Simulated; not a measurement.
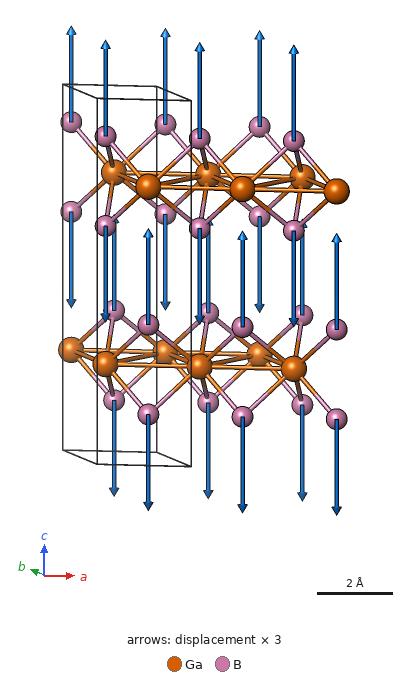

A relaxation of solid GaB2 (built on the 2H molybdenite_194 type) (coarse preliminary run). The starting structure is drawn; blue arrows show the displacements (the part carried along by the change of the cell is left out), magnified 3 times.

The picture is a ball-and-stick view of the cell of the calculation, repeated 3 × 2 × 1 with one cell outlined, seen slightly off an axis.

Case: 2H molybdenite type (P6_3/mmc, No. 194).

Level of theory: DFT PBE, scalar-relativistic, plane waves, PAW.

The input:
```yaml
crystal:
  lattice:
    - [2.5725041322, 0.0, 0.0]
    - [-1.2862520661, 2.2278539299, 0.0]
    - [0.0, 0.0, 10.005986169]
  atoms:
    - { symbol: Ga, position: [0.3333333333, 0.6666666667, 0.25] }
    - { symbol: Ga, position: [0.6666666667, 0.3333333333, 0.75] }
    - { symbol: B, position: [0.3333333333, 0.6666666667, 0.6275] }
    - { symbol: B, position: [0.6666666667, 0.3333333333, 0.1275] }
    - { symbol: B, position: [0.3333333333, 0.6666666667, 0.8725] }
    - { symbol: B, position: [0.6666666667, 0.3333333333, 0.3725] }
basis:
  ecutwfc: 420
kpoints:
  mp_grid: { grid: [6, 6, 2] }
hamiltonian:
  xc: pbe
scf:
  occupations: { method: gaussian, width: 0.1 }
  lower_state_search: "off"
output:
  forces: true
  stress: true
  eigenvalues: true
relax:
  adjacent_minimum: "off"
  f_tol: 0.04
  max_steps: 70
  cell: { stress_tol: 0.4 }
```

Launched with:
```bash
dft run input.yaml --threads 1 --pin off --max-ram 2560MiB --backend cpu --events-out ev --progress --plain --runs-dir out
```

Atoms of which element are displaced furthest, and by how much?

Answer. Boron: up to 0.88 Å, against 0.00 Å for gallium.

What did the optimiser do to the structure, and how much energy did it gain?

Answer. The energy falls by 2623 meV per atom in 13 accepted moves (16 points after the start). Largest force component: 6.6 eV/Å at the start, 0.016 eV/Å at the end. Pressure: 79.33 GPa at the start and −0.04 GPa at the end. The line search rejected the trial step at point 11 of the run, counted from 0. At 2 points the geometry stayed and the basis and grid were re-selected for the new cell (energy shift of 23.1 meV per atom at most each time). The largest moves relative to the cell, 0.88 Å, are those of B3, B4, B5 and B6. B6 goes along +c. Ga stays in place. The volume changes by +10.9 %, with a = b 2.573 → 3.070 Å (+19.3 %), c 10.006 → 7.794 Å (−22.1 %). Among the contacts that change: Ga1–B3 3.777 → 2.059 Å, B3–B6 2.952 → 1.786 Å, Ga1–B4 1.926 → 2.553 Å, Ga1–Ga1 2.573 → 3.070 Å. New near contacts form: B3–B6 (2.95 → 1.79 Å), B4–B5 (2.95 → 1.79 Å), Ga1–B3 (3.78 → 2.06 Å), Ga1–B5 (3.78 → 2.06 Å). Among the angles between lasting bonds that change: B4–Ga1–B6 79.1° → 92.1°, Ga1–B4–Ga1 83.8° → 73.9°, B4–Ga1–B4 83.8° → 73.9°. The space group stays P6_3/mmc (No. 194). Cost: 32 s on 1 thread of Arm Neoverse V1, on a shared host, peak memory 0.33 GiB.

Limits of the set-up: the k-point mesh may be coarse for a cell with partly filled bands.
